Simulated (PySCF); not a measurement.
**Geometry relaxation, with input and output: BSiNH₆O₅**

The run: geometry relaxation of BSiNH₆O₅. Method and program: PBE0-D3(BJ)/def2-SVP geometry optimisation, gas phase (PySCF 2.14.0).

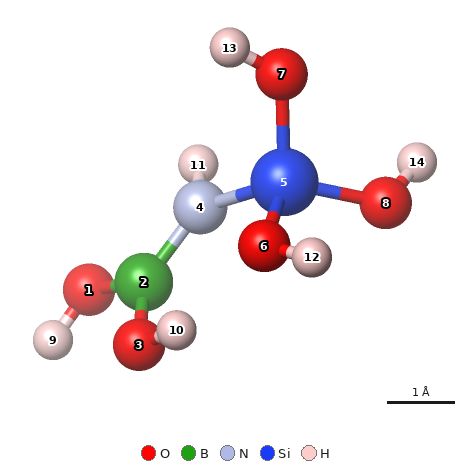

Fig. 1: The structure as given in the input (ball-and-stick view, seen at a tilt; atoms are numbered from 1 in the order of the input).

### Summary

```csv
quantity,value
outcome,converged
total energy,−748.124166 hartree
dipole moment,2.27 D
point group,C1
hardware,"1 CPU thread, shared host"
wall time,95 s
peak memory,0.77 GiB
```

### Input
```
{"job": {"xc": "PBE0", "basis": "def2-SVP", "d3": "d3bj", "grid": 2, "kind": "geom", "shake": 0.01}, "charge": 0, "multiplicity": 1}
O      1.897684    -2.246035    -0.498509
B      1.227379    -1.028449    -0.607729
O      1.551042    -0.161597    -1.606349
N      0.262343    -0.722758     0.363581
Si    -0.873077     0.590923     0.450967
O     -0.280213     1.727026    -0.561606
O     -0.999513     1.100894     2.008158
O     -2.373426     0.305789    -0.038923
H      2.535220    -2.327906    -1.166746
H      1.070319     0.656214    -1.541435
H      0.101671    -1.449385     1.068182
H     -0.878078     2.378686    -0.888143
H     -0.254552     1.345074     2.489503
H     -2.993276    -0.183083     0.543458
```

The first line tells a small driver script what to run in PySCF; the rest is the geometry in Å.

Launch command:
```bash
OMP_NUM_THREADS=1 python <driver script> task.json out
```

### Output
```
step   0  E = -748.11460331  max force = 0.043377
step   1  E = -748.12349073  max force = 0.009475
step   2  E = -748.12377735  max force = 0.002139
step   3  E = -748.12376636  max force = 0.002838
step   4  E = -748.12385766  max force = 0.001929
step   5  E = -748.12389191  max force = 0.001461
step   6  E = -748.12397805  max force = 0.001254
step   7  E = -748.12404213  max force = 0.001087
step   8  E = -748.12407066  max force = 0.000593
step   9  E = -748.12409281  max force = 0.000545
step  10  E = -748.12411451  max force = 0.001121
step  11  E = -748.12413944  max force = 0.001034
step  12  E = -748.12415679  max force = 0.000635
step  13  E = -748.12416602  max force = 0.000383
optimisation converged
```

### Trajectory as extended XYZ (Å, eV, eV/Å), 14 frames, from step=0 to step=13
```
14
Properties=species:S:1:pos:R:3:forces:R:3 step=0 energy=-20357.23526
O     1.8977   -2.2460   -0.4985   -1.8578   0.9762   1.3175
B     1.2274   -1.0285   -0.6077    1.2112  -0.8104  -0.5591
O     1.5510   -0.1616   -1.6063    0.6145  -0.8761  -0.2610
N     0.2623   -0.7228    0.3636   -1.5553   0.3131   1.2501
Si   -0.8731    0.5909    0.4510    1.5797  -0.5855   0.8242
O    -0.2802    1.7270   -0.5616    1.1605  -0.2246  -0.2688
O    -0.9995    1.1009    2.0082   -2.2306  -0.5722  -0.9724
O    -2.3734    0.3058   -0.0389   -2.1697  -0.9177   0.1488
H     2.5352   -2.3279   -1.1667    1.4419  -0.1952  -1.5186
H     1.0703    0.6562   -1.5414   -0.4967   0.8003   0.0926
H     0.1017   -1.4494    1.0682    0.2202   0.2295  -0.2788
H    -0.8781    2.3787   -0.8881   -0.6944   0.7078  -0.3742
H    -0.2545    1.3451    2.4895    2.0879   0.5767   1.2192
H    -2.9933   -0.1831    0.5435    0.6884   0.5780  -0.6194
14
Properties=species:S:1:pos:R:3:forces:R:3 step=1 energy=-20357.47710
O     1.9815   -2.1095   -0.5538    0.3082  -0.4872   0.0455
B     1.3185   -0.9284   -0.6208   -0.2439   0.3737  -0.1024
O     1.5975   -0.0605   -1.6296    0.0024   0.1066  -0.0550
N     0.3330   -0.6619    0.4023    0.0721   0.0576  -0.0403
Si   -0.7922    0.6204    0.4891   -0.0406  -0.0580  -0.0305
O    -0.1631    1.7432   -0.5682   -0.0848   0.1081  -0.0162
O    -0.9805    1.1418    2.0461   -0.0276   0.0819   0.0322
O    -2.3309    0.3272   -0.0300    0.3354   0.1518  -0.3572
H     2.6266   -2.1908   -1.2646   -0.0778   0.0516   0.0480
H     1.0910    0.7649   -1.5448    0.0178  -0.0793   0.0511
H     0.2676   -1.3905    1.1028   -0.0143  -0.0807   0.0710
H    -0.7944    2.3814   -0.9191    0.0260  -0.0689   0.0285
H    -0.1776    1.3430    2.5347    0.0246  -0.0454  -0.0102
H    -2.9569    0.0160    0.6169   -0.2975  -0.1119   0.3357
14
Properties=species:S:1:pos:R:3:forces:R:3 step=2 energy=-20357.48490
O     1.9902   -2.1229   -0.5463    0.0206  -0.0205  -0.0239
B     1.3220   -0.9331   -0.6290   -0.0613   0.1100   0.0440
O     1.6052   -0.0541   -1.6276    0.0441  -0.0722  -0.0074
N     0.3349   -0.6621    0.3920    0.0088  -0.0015   0.0146
Si   -0.7934    0.6208    0.4826   -0.0131  -0.0372  -0.0093
O    -0.1809    1.7528   -0.5745    0.0361   0.0016   0.0140
O    -0.9728    1.1433    2.0411   -0.0126   0.0487   0.0202
O    -2.3345    0.3341   -0.0310   -0.0375  -0.0490  -0.0052
H     2.6371   -2.2000   -1.2538    0.0024   0.0131  -0.0145
H     1.0962    0.7659   -1.5227   -0.0209   0.0224  -0.0117
H     0.2679   -1.3926    1.0940   -0.0135   0.0030  -0.0001
H    -0.8235    2.3816   -0.9181   -0.0096  -0.0266  -0.0110
H    -0.1627    1.3286    2.5243    0.0187  -0.0384   0.0012
H    -2.9655    0.0340    0.6296    0.0378   0.0466  -0.0110
14
Properties=species:S:1:pos:R:3:forces:R:3 step=3 energy=-20357.48460
O     2.0033   -2.1117   -0.5573   -0.1053   0.0658   0.0672
B     1.3135   -0.9284   -0.6175    0.1459  -0.0984  -0.0465
O     1.5854   -0.0473   -1.6173    0.0186  -0.1032   0.0224
N     0.3320   -0.6752    0.4133    0.0113   0.0016  -0.0179
Si   -0.7905    0.6131    0.4844   -0.0302  -0.0526   0.0851
O    -0.1601    1.7276   -0.5805   -0.0100   0.0703   0.0239
O    -0.9730    1.1545    2.0368   -0.0146   0.0377  -0.0122
O    -2.3299    0.3369   -0.0393   -0.1081  -0.0757   0.0859
H     2.6392   -2.1646   -1.2765    0.0122   0.0131  -0.0260
H     1.0664    0.7662   -1.5101   -0.0080   0.0584  -0.0210
H     0.2645   -1.4066    1.1155    0.0063   0.0335  -0.0532
H    -0.7994    2.3489   -0.9420   -0.0320   0.0098  -0.0226
H    -0.1604    1.3180    2.5239    0.0111  -0.0322   0.0062
H    -2.9708    0.0649    0.6271    0.1028   0.0719  -0.0911
14
Properties=species:S:1:pos:R:3:forces:R:3 step=4 energy=-20357.48708
O     2.0015   -2.1148   -0.5506   -0.0822   0.0374   0.0616
B     1.3175   -0.9297   -0.6205    0.0992  -0.0806  -0.0140
O     1.6006   -0.0578   -1.6250   -0.0421   0.0112   0.0229
N     0.3320   -0.6678    0.4047    0.0256  -0.0036  -0.0292
Si   -0.7945    0.6169    0.4852    0.0018  -0.0076   0.0215
O    -0.1722    1.7395   -0.5762    0.0236   0.0202   0.0086
O    -0.9736    1.1500    2.0409   -0.0120   0.0283  -0.0063
O    -2.3348    0.3380   -0.0349   -0.0656  -0.0662   0.0504
H     2.6406   -2.1738   -1.2668    0.0071   0.0093  -0.0167
H     1.0861    0.7603   -1.5282   -0.0009   0.0215  -0.0106
H     0.2637   -1.3990    1.1065    0.0039   0.0117  -0.0286
H    -0.8157    2.3600   -0.9322   -0.0220  -0.0030  -0.0173
H    -0.1595    1.3133    2.5257    0.0083  -0.0316   0.0049
H    -2.9714    0.0613    0.6319    0.0552   0.0530  -0.0471
14
Properties=species:S:1:pos:R:3:forces:R:3 step=5 energy=-20357.48801
O     1.9945   -2.1166   -0.5390    0.0438   0.0341  -0.0703
B     1.3242   -0.9272   -0.6240   -0.0751   0.0479   0.0381
O     1.6018   -0.0517   -1.6267    0.0435  -0.0531  -0.0077
N     0.3361   -0.6623    0.3965   -0.0299   0.0383   0.0247
Si   -0.7943    0.6184    0.4827    0.0196  -0.0171  -0.0016
O    -0.1780    1.7445   -0.5792    0.0033   0.0255   0.0048
O    -0.9700    1.1463    2.0406   -0.0076   0.0303  -0.0033
O    -2.3359    0.3353   -0.0322    0.0316  -0.0218  -0.0373
H     2.6368   -2.1860   -1.2519    0.0138  -0.0197  -0.0022
H     1.0868    0.7667   -1.5289    0.0035  -0.0195   0.0078
H     0.2677   -1.3945    1.0958   -0.0072  -0.0178   0.0095
H    -0.8273    2.3582   -0.9375   -0.0041  -0.0133  -0.0107
H    -0.1536    1.2970    2.5258    0.0031  -0.0273   0.0040
H    -2.9687    0.0681    0.6385   -0.0383   0.0135   0.0443
14
Properties=species:S:1:pos:R:3:forces:R:3 step=6 energy=-20357.49036
O     2.0017   -2.1124   -0.5372   -0.0005   0.0645  -0.0314
B     1.3257   -0.9243   -0.6191   -0.0084  -0.0519   0.0001
O     1.6065   -0.0560   -1.6265    0.0013   0.0208  -0.0001
N     0.3356   -0.6607    0.3994   -0.0180   0.0157   0.0248
Si   -0.7962    0.6183    0.4828    0.0257   0.0227  -0.0119
O    -0.1811    1.7413   -0.5839    0.0029   0.0095   0.0046
O    -0.9686    1.1504    2.0402    0.0043   0.0096  -0.0139
O    -2.3393    0.3366   -0.0289    0.0121  -0.0355  -0.0026
H     2.6408   -2.1745   -1.2539    0.0110  -0.0234   0.0056
H     1.0909    0.7630   -1.5358    0.0067  -0.0220   0.0093
H     0.2654   -1.3943    1.0974   -0.0032  -0.0145   0.0004
H    -0.8378    2.3390   -0.9555   -0.0052  -0.0006  -0.0114
H    -0.1486    1.2672    2.5289   -0.0058  -0.0126   0.0090
H    -2.9747    0.1029    0.6527   -0.0230   0.0178   0.0174
14
Properties=species:S:1:pos:R:3:forces:R:3 step=7 energy=-20357.49210
O     2.0075   -2.1084   -0.5376   -0.0125   0.0243  -0.0131
B     1.3269   -0.9233   -0.6176    0.0508  -0.0559   0.0013
O     1.6140   -0.0535   -1.6211   -0.0171   0.0503  -0.0068
N     0.3346   -0.6610    0.3997   -0.0159   0.0031   0.0045
Si   -0.7969    0.6186    0.4803    0.0057   0.0285  -0.0140
O    -0.1892    1.7368   -0.5970   -0.0060  -0.0078   0.0205
O    -0.9624    1.1575    2.0365    0.0241  -0.0036  -0.0149
O    -2.3442    0.3340   -0.0185    0.0088  -0.0350   0.0053
H     2.6488   -2.1677   -1.2530   -0.0084  -0.0110   0.0200
H     1.0989    0.7654   -1.5288   -0.0041  -0.0061  -0.0094
H     0.2606   -1.3981    1.0939   -0.0071  -0.0072  -0.0036
H    -0.8562    2.3121   -0.9858    0.0067  -0.0014  -0.0050
H    -0.1410    1.2310    2.5317   -0.0131   0.0066   0.0100
H    -2.9813    0.1529    0.6779   -0.0118   0.0152   0.0050
14
Properties=species:S:1:pos:R:3:forces:R:3 step=8 energy=-20357.49288
O     2.0122   -2.1050   -0.5362   -0.0059   0.0129  -0.0003
B     1.3307   -0.9209   -0.6171    0.0251  -0.0234  -0.0073
O     1.6161   -0.0492   -1.6200   -0.0103   0.0160  -0.0024
N     0.3352   -0.6612    0.3988   -0.0040  -0.0110  -0.0055
Si   -0.7962    0.6182    0.4797   -0.0016   0.0215   0.0021
O    -0.1921    1.7342   -0.6021   -0.0124  -0.0064   0.0082
O    -0.9577    1.1619    2.0348    0.0233  -0.0120  -0.0132
O    -2.3458    0.3291   -0.0109   -0.0009  -0.0305   0.0174
H     2.6559   -2.1668   -1.2490   -0.0095  -0.0018   0.0115
H     1.0926    0.7648   -1.5323    0.0025   0.0014   0.0034
H     0.2572   -1.4023    1.0886   -0.0065  -0.0009  -0.0078
H    -0.8640    2.2948   -1.0039    0.0068   0.0034   0.0011
H    -0.1388    1.2102    2.5370   -0.0123   0.0167   0.0036
H    -2.9852    0.1884    0.6933    0.0057   0.0142  -0.0107
14
Properties=species:S:1:pos:R:3:forces:R:3 step=9 energy=-20357.49348
O     2.0100   -2.1059   -0.5410    0.0053  -0.0230   0.0107
B     1.3335   -0.9200   -0.6185   -0.0069   0.0280  -0.0009
O     1.6241   -0.0408   -1.6136    0.0079  -0.0092   0.0053
N     0.3342   -0.6638    0.3956    0.0081  -0.0110  -0.0165
Si   -0.7963    0.6159    0.4789   -0.0111   0.0040   0.0067
O    -0.1993    1.7291   -0.6096   -0.0048   0.0030   0.0076
O    -0.9515    1.1680    2.0314    0.0093  -0.0115  -0.0061
O    -2.3481    0.3181   -0.0001    0.0044  -0.0205   0.0119
H     2.6577   -2.1703   -1.2495   -0.0041   0.0081  -0.0023
H     1.1014    0.7731   -1.5214   -0.0085   0.0022  -0.0045
H     0.2510   -1.4097    1.0796   -0.0065  -0.0008  -0.0065
H    -0.8744    2.2809   -1.0179    0.0076   0.0026   0.0029
H    -0.1345    1.2107    2.5370   -0.0042   0.0177  -0.0038
H    -2.9876    0.2108    0.7097    0.0035   0.0104  -0.0043
14
Properties=species:S:1:pos:R:3:forces:R:3 step=10 energy=-20357.49407
O     2.0107   -2.1063   -0.5451    0.0111  -0.0380   0.0179
B     1.3364   -0.9197   -0.6206   -0.0287   0.0577   0.0105
O     1.6316   -0.0336   -1.6085    0.0109  -0.0286   0.0019
N     0.3322   -0.6686    0.3903    0.0093  -0.0070  -0.0223
Si   -0.7966    0.6120    0.4791   -0.0124  -0.0091   0.0107
O    -0.2049    1.7249   -0.6122    0.0062   0.0034  -0.0070
O    -0.9455    1.1725    2.0287   -0.0115  -0.0101   0.0077
O    -2.3501    0.3045    0.0122    0.0078  -0.0118   0.0031
H     2.6623   -2.1706   -1.2494    0.0047   0.0113  -0.0168
H     1.1019    0.7759   -1.5177   -0.0034   0.0068  -0.0019
H     0.2422   -1.4208    1.0665   -0.0049  -0.0009  -0.0030
H    -0.8805    2.2736   -1.0238    0.0019   0.0033   0.0051
H    -0.1297    1.2223    2.5350    0.0082   0.0142  -0.0090
H    -2.9898    0.2304    0.7259    0.0009   0.0087   0.0030
14
Properties=species:S:1:pos:R:3:forces:R:3 step=11 energy=-20357.49475
O     2.0119   -2.1076   -0.5528    0.0088  -0.0272   0.0168
B     1.3403   -0.9189   -0.6231   -0.0341   0.0532   0.0118
O     1.6447   -0.0240   -1.6002    0.0087  -0.0271   0.0022
N     0.3278   -0.6773    0.3816    0.0056  -0.0039  -0.0160
Si   -0.7987    0.6040    0.4806   -0.0045  -0.0131   0.0011
O    -0.2151    1.7158   -0.6162    0.0177   0.0057  -0.0187
O    -0.9365    1.1778    2.0257   -0.0322  -0.0083   0.0249
O    -2.3550    0.2823    0.0341    0.0066  -0.0052  -0.0028
H     2.6676   -2.1671   -1.2536    0.0113   0.0088  -0.0220
H     1.1088    0.7819   -1.5116   -0.0010  -0.0007   0.0003
H     0.2280   -1.4391    1.0455   -0.0006  -0.0018   0.0012
H    -0.8908    2.2635   -1.0282   -0.0048   0.0043   0.0053
H    -0.1192    1.2471    2.5266    0.0197   0.0080  -0.0121
H    -2.9935    0.2580    0.7521   -0.0013   0.0073   0.0081
14
Properties=species:S:1:pos:R:3:forces:R:3 step=12 energy=-20357.49522
O     2.0168   -2.1069   -0.5591    0.0039  -0.0066   0.0069
B     1.3424   -0.9188   -0.6256   -0.0126   0.0188   0.0096
O     1.6526   -0.0183   -1.5953   -0.0016  -0.0101  -0.0033
N     0.3230   -0.6865    0.3735   -0.0063  -0.0005  -0.0077
Si   -0.8010    0.5959    0.4825    0.0054  -0.0076  -0.0055
O    -0.2231    1.7077   -0.6180    0.0173  -0.0010  -0.0187
O    -0.9288    1.1785    2.0252   -0.0327  -0.0056   0.0309
O    -2.3599    0.2640    0.0547    0.0028  -0.0029  -0.0089
H     2.6744   -2.1585   -1.2590    0.0075   0.0023  -0.0123
H     1.1098    0.7834   -1.5102    0.0031   0.0005   0.0005
H     0.2158   -1.4562    1.0271    0.0028   0.0004   0.0046
H    -0.8985    2.2593   -1.0251   -0.0072   0.0032   0.0052
H    -0.1071    1.2711    2.5149    0.0200   0.0031  -0.0105
H    -2.9962    0.2816    0.7750   -0.0025   0.0061   0.0094
14
Properties=species:S:1:pos:R:3:forces:R:3 step=13 energy=-20357.49547
O     2.0218   -2.1049   -0.5629   -0.0011   0.0111  -0.0034
B     1.3424   -0.9188   -0.6280    0.0066  -0.0081   0.0012
O     1.6530   -0.0166   -1.5959   -0.0064   0.0025  -0.0032
N     0.3198   -0.6924    0.3685   -0.0108  -0.0017  -0.0014
Si   -0.8026    0.5904    0.4845    0.0113   0.0007  -0.0072
O    -0.2271    1.7025   -0.6177    0.0075  -0.0030  -0.0092
O    -0.9244    1.1750    2.0274   -0.0183  -0.0034   0.0197
O    -2.3633    0.2551    0.0667   -0.0036  -0.0026  -0.0052
H     2.6791   -2.1505   -1.2639    0.0010  -0.0026  -0.0001
H     1.1074    0.7834   -1.5125    0.0030  -0.0019   0.0013
H     0.2110   -1.4654    1.0180    0.0051   0.0026   0.0052
H    -0.9020    2.2601   -1.0172   -0.0051   0.0019   0.0036
H    -0.0976    1.2849    2.5052    0.0112   0.0002  -0.0054
H    -2.9973    0.2934    0.7884   -0.0003   0.0043   0.0041
```

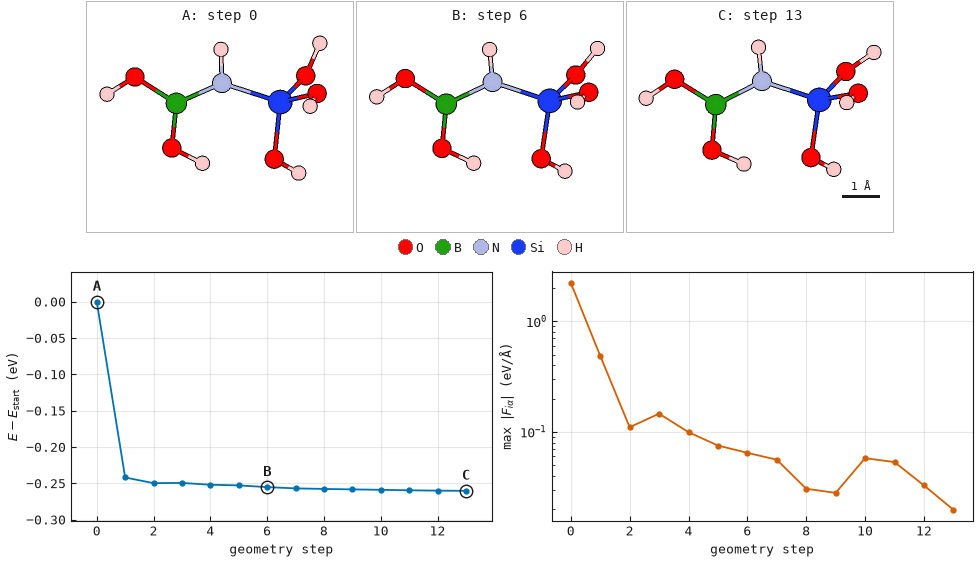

Fig. 2: Frames of the relaxation (ball-and-stick view, seen at a tilt) above the curves, on which the letters mark them (steps are counted from 0).

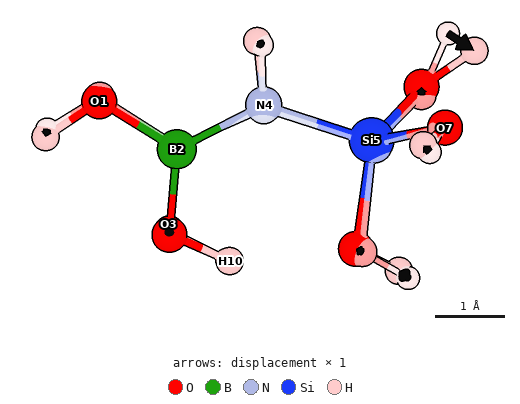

Fig. 3: Start (faint) and end (solid) with the displacements as black arrows, at true length (ball-and-stick view, seen at a tilt). The two geometries are laid on each other by the best rigid fit. The largest move after the best rigid fit is that of H14, 0.47 Å. By element the largest moves are H 0.47 Å, O 0.12 Å, Si 0.06 Å, N 0.06 Å, B 0.05 Å. Among the contacts that change: Si5–O8 1.604 → 1.650 Å, B2–N4 1.403 → 1.446 Å, O7–H13 0.920 → 0.961 Å, Si5–O6 1.633 → 1.668 Å. Among the angles that change: Si5–O7–H13 121.1° → 116.1°, Si5–O8–H14 119.9° → 115.2°, Si5–N4–H11 113.5° → 117.2°. After 13 geometry steps the energy has fallen by 0.260 eV. Largest force component: 2.2 eV/Å at the start, 0.02 eV/Å at the end. (Atoms are counted from 1 in the order of the input.)

Hardware used: one thread of AMD EPYC 9R45. The machine was shared with other jobs.
